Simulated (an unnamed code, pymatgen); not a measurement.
## What does Cu2H2Pt look like in a diffractometer?

Space group Immm (no. 71), a = 2.8526 Å, b = 2.8538 Å, c = 10.7699 Å.

| site | atom | x | y | z |
| --- | --- | --- | --- | --- |
| 2a | Pt | 0 | 0 | 0 |
| 4i | Cu | 1/2 | 1/2 | 0.8317 |
| 4i | H | 1/2 | 1/2 | 0.6629 |

The structure is made up (other elements in a known structure type) and was relaxed with DFT (PBEsol) in that symmetry; it need not be stable.

Q: Which lines appear with neutrons of λ = 2.41 Å between 10° and 150°, and how strong are they (lines of intensity 1 or more; isotropic B of 0.17 Å² (Pt), 0.29 Å² (Cu) and 0.53 Å² (H))?

| 2θ (°) | d (Å) | I | hkl |
| --- | --- | --- | --- |
| 25.861 | 5.3850 | 6.2 | 002 |
| 53.172 | 2.6925 | 3.0 | 004 |
| 65.287 | 2.2339 | 100.0 | 013 |
| 65.304 | 2.2334 | 100.0 | 103 |
| 73.349 | 2.0175 | 25.4 | 110 |
| 79.258 | 1.8893 | 3.7 | 112 |
| 84.337 | 1.7950 | 10.9 | 006 |
| 96.549 | 1.6145 | 5.7 | 114 |
| 115.237 | 1.4269 | 9.4 | 020 |
| 115.308 | 1.4263 | 9.4 | 200 |
| 121.770 | 1.3793 | 1.5 | 022 |
| 121.845 | 1.3788 | 1.5 | 202 |
| 127.936 | 1.3411 | 40.4 | 116 |
| 145.786 | 1.2608 | 3.8 | 024 |
| 145.901 | 1.2604 | 3.8 | 204 |

The strongest lines are 013 at 65.29°, 103 at 65.30° and 116 at 127.94°. Calculated with pymatgen: kinematic powder neutron diffraction, constant wavelength, bound coherent scattering lengths of natural elements, Lorentz factor 1/(sin² θ cos θ), nuclear scattering alone.

Intensity goes as |F|² × multiplicity × Lorentz factor, with F = Σ b exp(−B s²) × Σ exp 2πi(hx + ky + lz) over the elements, s = sin θ/λ (b in fm):

| hkl | s (Å⁻¹) | Pt: b·T × phase sum | Cu: b·T × phase sum | H: b·T × phase sum | abs F | m | L | I |
| --- | --- | --- | --- | --- | --- | --- | --- | --- |
| 013 | 0.224 | 9.52 × (2.00) | 7.61 × (4.00) | -3.64 × (-3.99) | 64.0 | 4 | 4.1 | 100.0 |
| 202 | 0.363 | 9.39 × (2.00) | 7.43 × (-2.07) | -3.49 × (-1.83) | 9.8 | 4 | 2.7 | 1.5 |
| 116 | 0.373 | 9.38 × (2.00) | 7.41 × (3.99) | -3.47 × (3.96) | 34.6 | 8 | 2.8 | 40.4 |

For 013, |F| is 100 % of what all atoms in phase would give; for 202 it is 16 %.

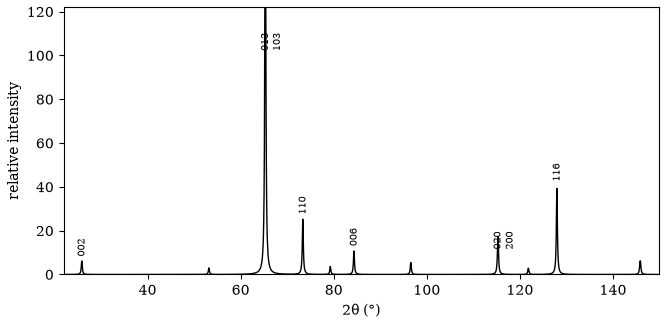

The lines, drawn with a common width; the strongest carry their indices.

Run times and hardware (Cu2H2Pt), all on 4 threads of Intel Xeon Platinum 8559C (Emerald Rapids), shared host:

| program | run | level | atoms | k-mesh | cutoff | wall time |
| --- | --- | --- | --- | --- | --- | --- |
| pymatgen | neutron powder pattern | – | – | – | – | 1.2 s |
| unnamed code | cell relaxation | PBEsol, spin-polarised | 5 | 13×13×13 | 420 eV | 1.8 min |

[A formula made up here can match a known compound.]
